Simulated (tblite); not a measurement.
**Saddle-point search, with input and output: C3H8Sn**

System: C3H8Sn.
Method: GFN2-xTB saddle search (eigenvector following) and harmonic vibrations, gas phase (tblite 0.8.0).

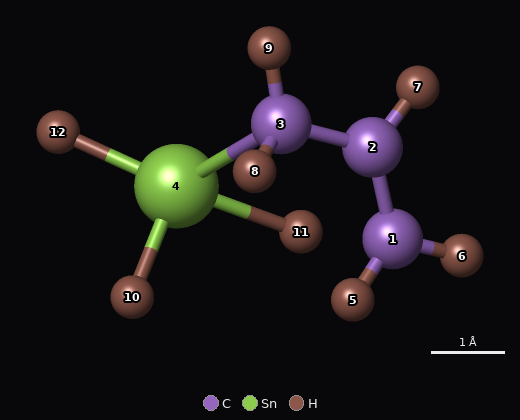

**Figure 1.** The starting structure (ball-and-stick view, seen at a tilt; atoms are numbered from 1 in the order of the input). Sticks mark near contacts. Bond lengths as drawn: C–C 1.36 to 1.42 Å, C–H 1.08 Å, C–Sn 2.38 Å and H–Sn 1.76 to 1.96 Å.

### Results in brief

- outcome: converged
- total energy: −340.2259 eV
- point group: C1
- hardware: 1 CPU thread, shared host
- wall time: 2.3 s
- peak memory: 0.2 GiB

### Input file
```
{"job": {"xc": "GFN2-xTB", "basis": "xTB", "kind": "saddle"}, "charge": 0, "multiplicity": 1}
C     -1.172169    -0.830403     0.723409
C     -0.704414     0.419529     1.002504
C     -0.098609     1.221376     0.005331
Sn     1.495223    -0.334243    -0.841814
H     -1.444308    -1.077650    -0.293172
H     -1.611449    -1.441217     1.493357
H     -0.537497     0.700481     2.035331
H     -0.635689     1.334433    -0.927411
H      0.324603     2.160179     0.336810
H      0.810172    -0.910976    -2.360119
H      0.548050    -1.520276     0.394490
H      3.026088     0.278766    -1.568716
```

The first line tells a small driver script what to run in tblite; the rest is the geometry in Å.

Run as:
```bash
OMP_NUM_THREADS=1 python <driver script> task.json out
```

### What the program printed
```
step      E/eV     max force
  0    -340.09149   0.1905
  1    -340.11397   0.1081
  2    -340.13040   0.0750
  3    -340.14734   0.0604
  4    -340.16308   0.0631
  5    -340.17604   0.0651
  6    -340.18698   0.0399
  7    -340.19555   0.0532
  8    -340.20263   0.0519
  9    -340.20846   0.0532
 10    -340.21327   0.0507
 11    -340.21780   0.0302
 12    -340.22081   0.0522
 13    -340.22324   0.0503
 14    -340.22487   0.0476
 15    -340.22568   0.0183
 16    -340.22589   0.0051
 17    -340.22589   0.0000
lowest wavenumbers (cm-1): -882.3 87.8 209.1 247.1 319.2 355.8
```

### Trajectory as extended XYZ (Å, eV, eV/Å), 12 frames, from step=0 to step=17
```
12
Properties=species:S:1:pos:R:3:forces:R:3 step=0 energy=-340.09149
C    -1.1722   -0.8304    0.7234    0.0050  -0.0330   0.0230
C    -0.7044    0.4195    1.0025    0.0520  -0.0040   0.0000
C    -0.0986    1.2214    0.0053    0.0310  -0.0250  -0.0210
Sn    1.4952   -0.3342   -0.8418   -0.0910   0.0390   0.0270
H    -1.4443   -1.0776   -0.2932   -0.0490   0.0180   0.0630
H    -1.6114   -1.4412    1.4934    0.0400  -0.0240   0.0120
H    -0.5375    0.7005    2.0353   -0.0270  -0.0250  -0.0170
H    -0.6357    1.3344   -0.9274   -0.0090  -0.0600  -0.0010
H     0.3246    2.1602    0.3368   -0.0390   0.0080  -0.0140
H     0.8102   -0.9110   -2.3601    0.0000   0.0570  -0.0920
H     0.5480   -1.5203    0.3945   -0.1030   0.0750   0.0360
H     3.0261    0.2788   -1.5687    0.1880  -0.0270  -0.0150
12
Properties=species:S:1:pos:R:3:forces:R:3 step=1 energy=-340.11397
C    -1.1704   -0.8321    0.7343   -0.0020  -0.0250   0.0180
C    -0.7050    0.4192    1.0060    0.0350   0.0080  -0.0020
C    -0.1132    1.2227    0.0005    0.0000  -0.0100  -0.0070
Sn    1.4895   -0.3197   -0.8540   -0.0320   0.0260   0.0010
H    -1.4566   -1.0830   -0.2770   -0.0370   0.0110   0.0460
H    -1.5890   -1.4496    1.5107    0.0330  -0.0090   0.0110
H    -0.5364    0.7035    2.0371   -0.0010  -0.0130  -0.0080
H    -0.6579    1.3189   -0.9299   -0.0140  -0.0390   0.0010
H     0.2968    2.1702    0.3239   -0.0310   0.0030  -0.0170
H     0.8054   -0.8525   -2.3912    0.0150   0.0470  -0.0710
H     0.5502   -1.5034    0.3766   -0.0670   0.0370   0.0080
H     3.0866    0.2058   -1.5369    0.1000  -0.0360   0.0200
12
Properties=species:S:1:pos:R:3:forces:R:3 step=3 energy=-340.14734
C    -1.1683   -0.8323    0.7618   -0.0190  -0.0230   0.0110
C    -0.7016    0.4210    1.0167    0.0280   0.0280  -0.0130
C    -0.1534    1.2282   -0.0106   -0.0310  -0.0070   0.0130
Sn    1.4791   -0.2945   -0.8839    0.0320   0.0170  -0.0350
H    -1.4950   -1.0859   -0.2365   -0.0180   0.0070   0.0470
H    -1.5389   -1.4611    1.5543    0.0240   0.0150  -0.0070
H    -0.5056    0.7080    2.0420    0.0200  -0.0040  -0.0130
H    -0.7181    1.2863   -0.9332   -0.0060  -0.0190   0.0160
H     0.2357    2.1923    0.2885   -0.0180  -0.0100  -0.0180
H     0.8374   -0.7366   -2.4753    0.0360   0.0270  -0.0370
H     0.5411   -1.4870    0.3223   -0.0290  -0.0040  -0.0140
H     3.1876    0.0615   -1.4460   -0.0180  -0.0270   0.0510
12
Properties=species:S:1:pos:R:3:forces:R:3 step=4 energy=-340.16308
C    -1.1731   -0.8297    0.7834   -0.0210  -0.0070   0.0000
C    -0.6935    0.4214    1.0240    0.0230   0.0120  -0.0060
C    -0.1720    1.2244   -0.0202   -0.0260  -0.0060   0.0090
Sn    1.4704   -0.2895   -0.9066    0.0070   0.0070  -0.0470
H    -1.5323   -1.0827   -0.2043   -0.0040   0.0110   0.0620
H    -1.5177   -1.4587    1.5874    0.0200   0.0150  -0.0120
H    -0.4668    0.7089    2.0434    0.0130  -0.0080  -0.0330
H    -0.7538    1.2652   -0.9336   -0.0030  -0.0120   0.0220
H     0.2144    2.1947    0.2609   -0.0140  -0.0090  -0.0150
H     0.8921   -0.6842   -2.5406    0.0400   0.0250  -0.0070
H     0.5190   -1.4913    0.2813   -0.0140  -0.0070  -0.0180
H     3.2134    0.0215   -1.3750   -0.0220  -0.0200   0.0460
12
Properties=species:S:1:pos:R:3:forces:R:3 step=6 energy=-340.18698
C    -1.1765   -0.8260    0.8244   -0.0090  -0.0060  -0.0060
C    -0.6732    0.4217    1.0338    0.0160   0.0080  -0.0020
C    -0.2041    1.2149   -0.0407   -0.0170  -0.0030   0.0070
Sn    1.4445   -0.2889   -0.9561    0.0010  -0.0010  -0.0310
H    -1.6043   -1.0756   -0.1357   -0.0020   0.0080   0.0390
H    -1.4720   -1.4525    1.6494    0.0120   0.0080  -0.0040
H    -0.3832    0.7085    2.0368    0.0090  -0.0060  -0.0230
H    -0.8218    1.2315   -0.9311   -0.0040  -0.0060   0.0120
H     0.1839    2.1933    0.2072   -0.0070  -0.0050  -0.0100
H     1.0212   -0.5918   -2.6620    0.0290   0.0180  -0.0030
H     0.4554   -1.5023    0.2030   -0.0130  -0.0060  -0.0080
H     3.2300   -0.0329   -1.2291   -0.0140  -0.0090   0.0280
12
Properties=species:S:1:pos:R:3:forces:R:3 step=7 energy=-340.19555
C    -1.1780   -0.8241    0.8444   -0.0120  -0.0110  -0.0130
C    -0.6620    0.4212    1.0375    0.0240   0.0130  -0.0070
C    -0.2183    1.2093   -0.0517   -0.0250  -0.0030   0.0140
Sn    1.4293   -0.2909   -0.9814    0.0100  -0.0010  -0.0420
H    -1.6394   -1.0720   -0.1009    0.0090   0.0120   0.0510
H    -1.4497   -1.4485    1.6796    0.0110   0.0120  -0.0130
H    -0.3403    0.7077    2.0313    0.0010  -0.0100  -0.0360
H    -0.8552    1.2169   -0.9293    0.0040  -0.0040   0.0190
H     0.1722    2.1906    0.1805   -0.0080  -0.0080  -0.0090
H     1.0891   -0.5468   -2.7200    0.0270   0.0160   0.0130
H     0.4231   -1.5091    0.1654   -0.0150  -0.0090  -0.0010
H     3.2293   -0.0543   -1.1554   -0.0260  -0.0090   0.0230
12
Properties=species:S:1:pos:R:3:forces:R:3 step=9 energy=-340.20846
C    -1.1769   -0.8205    0.8827   -0.0090  -0.0130  -0.0200
C    -0.6353    0.4192    1.0407    0.0290   0.0170  -0.0100
C    -0.2449    1.1976   -0.0757   -0.0310  -0.0030   0.0170
Sn    1.3922   -0.2977   -1.0351    0.0110  -0.0020  -0.0470
H    -1.7036   -1.0639   -0.0291    0.0160   0.0130   0.0490
H    -1.4012   -1.4399    1.7356    0.0090   0.0110  -0.0190
H    -0.2507    0.7039    2.0125   -0.0060  -0.0110  -0.0410
H    -0.9224    1.1932   -0.9230    0.0120  -0.0020   0.0230
H     0.1526    2.1827    0.1266   -0.0060  -0.0070  -0.0050
H     1.2356   -0.4574   -2.8226    0.0200   0.0110   0.0320
H     0.3567   -1.5236    0.0909   -0.0130  -0.0090   0.0070
H     3.1978   -0.0937   -1.0035   -0.0310  -0.0060   0.0140
12
Properties=species:S:1:pos:R:3:forces:R:3 step=10 energy=-340.21327
C    -1.1739   -0.8188    0.9006   -0.0060  -0.0140  -0.0220
C    -0.6197    0.4177    1.0402    0.0300   0.0190  -0.0130
C    -0.2578    1.1921   -0.0888   -0.0350  -0.0020   0.0180
Sn    1.3697   -0.3023   -1.0635    0.0130  -0.0020  -0.0490
H    -1.7328   -1.0592    0.0076    0.0170   0.0130   0.0450
H    -1.3740   -1.4358    1.7613    0.0070   0.0100  -0.0190
H    -0.2031    0.7008    1.9992   -0.0090  -0.0110  -0.0400
H    -0.9572    1.1844   -0.9183    0.0160  -0.0010   0.0260
H     0.1446    2.1779    0.0991   -0.0050  -0.0060  -0.0040
H     1.3138   -0.4136   -2.8668    0.0160   0.0080   0.0400
H     0.3230   -1.5309    0.0536   -0.0110  -0.0090   0.0100
H     3.1672   -0.1123   -0.9242   -0.0320  -0.0050   0.0090
12
Properties=species:S:1:pos:R:3:forces:R:3 step=12 energy=-340.22081
C    -1.1606   -0.8157    0.9322   -0.0110  -0.0180  -0.0210
C    -0.5817    0.4135    1.0341    0.0330   0.0240  -0.0210
C    -0.2842    1.1828   -0.1178   -0.0360  -0.0030   0.0250
Sn    1.3126   -0.3144   -1.1249    0.0340   0.0050  -0.0330
H    -1.7862   -1.0467    0.0818    0.0250   0.0130   0.0440
H    -1.3095   -1.4297    1.8054    0.0040   0.0100  -0.0210
H    -0.0970    0.6903    1.9623   -0.0160  -0.0110  -0.0410
H    -1.0317    1.1759   -0.9039    0.0200  -0.0010   0.0250
H     0.1327    2.1675    0.0424   -0.0060  -0.0070  -0.0050
H     1.4827   -0.3332   -2.9342    0.0040   0.0030   0.0370
H     0.2557   -1.5447   -0.0233   -0.0140  -0.0100   0.0100
H     3.0674   -0.1456   -0.7542   -0.0390  -0.0060  -0.0010
12
Properties=species:S:1:pos:R:3:forces:R:3 step=13 energy=-340.22324
C    -1.1514   -0.8144    0.9454   -0.0110  -0.0180  -0.0210
C    -0.5622    0.4116    1.0288    0.0310   0.0240  -0.0210
C    -0.2965    1.1794   -0.1320   -0.0350  -0.0040   0.0250
Sn    1.2855   -0.3193   -1.1513    0.0310   0.0050  -0.0340
H    -1.8069   -1.0406    0.1166    0.0250   0.0120   0.0420
H    -1.2754   -1.4272    1.8233    0.0030   0.0100  -0.0230
H    -0.0470    0.6855    1.9411   -0.0170  -0.0100  -0.0390
H    -1.0653    1.1720   -0.8971    0.0220  -0.0010   0.0250
H     0.1258    2.1637    0.0147   -0.0050  -0.0060  -0.0030
H     1.5600   -0.2938   -2.9524    0.0000   0.0010   0.0400
H     0.2245   -1.5507   -0.0618   -0.0120  -0.0090   0.0110
H     3.0089   -0.1661   -0.6757   -0.0320  -0.0040  -0.0030
12
Properties=species:S:1:pos:R:3:forces:R:3 step=15 energy=-340.22568
C    -1.1332   -0.8124    0.9612   -0.0030  -0.0060  -0.0070
C    -0.5303    0.4086    1.0174    0.0090   0.0080  -0.0060
C    -0.3148    1.1763   -0.1532   -0.0120  -0.0030   0.0080
Sn    1.2434   -0.3253   -1.1880    0.0030   0.0010  -0.0180
H    -1.8319   -1.0301    0.1675    0.0080   0.0040   0.0150
H    -1.2185   -1.4253    1.8431    0.0000   0.0040  -0.0100
H     0.0292    0.6774    1.9035   -0.0060  -0.0030  -0.0130
H    -1.1141    1.1688   -0.8849    0.0070  -0.0010   0.0090
H     0.1148    2.1598   -0.0259   -0.0010  -0.0010   0.0010
H     1.6716   -0.2415   -2.9574   -0.0010  -0.0010   0.0160
H     0.1799   -1.5588   -0.1221   -0.0030  -0.0030   0.0050
H     2.9039   -0.1974   -0.5613   -0.0020   0.0000   0.0010
12
Properties=species:S:1:pos:R:3:forces:R:3 step=17 energy=-340.22589
C    -1.1269   -0.8116    0.9653    0.0000   0.0000   0.0000
C    -0.5197    0.4076    1.0134    0.0000   0.0000   0.0000
C    -0.3215    1.1766   -0.1590    0.0000   0.0000   0.0000
Sn    1.2295   -0.3259   -1.2001    0.0000   0.0000   0.0000
H    -1.8394   -1.0256    0.1837    0.0000   0.0000   0.0000
H    -1.1993   -1.4256    1.8470    0.0000   0.0000   0.0000
H     0.0545    0.6738    1.8903    0.0000   0.0000   0.0000
H    -1.1307    1.1695   -0.8792    0.0000   0.0000   0.0000
H     0.1106    2.1596   -0.0373    0.0000   0.0000   0.0000
H     1.7081   -0.2315   -2.9550    0.0000   0.0000   0.0000
H     0.1671   -1.5615   -0.1433    0.0000   0.0000   0.0000
H     2.8678   -0.2052   -0.5257    0.0000   0.0000   0.0000
```

Hardware used: one thread of Arm Neoverse V1. The machine was shared with other jobs.
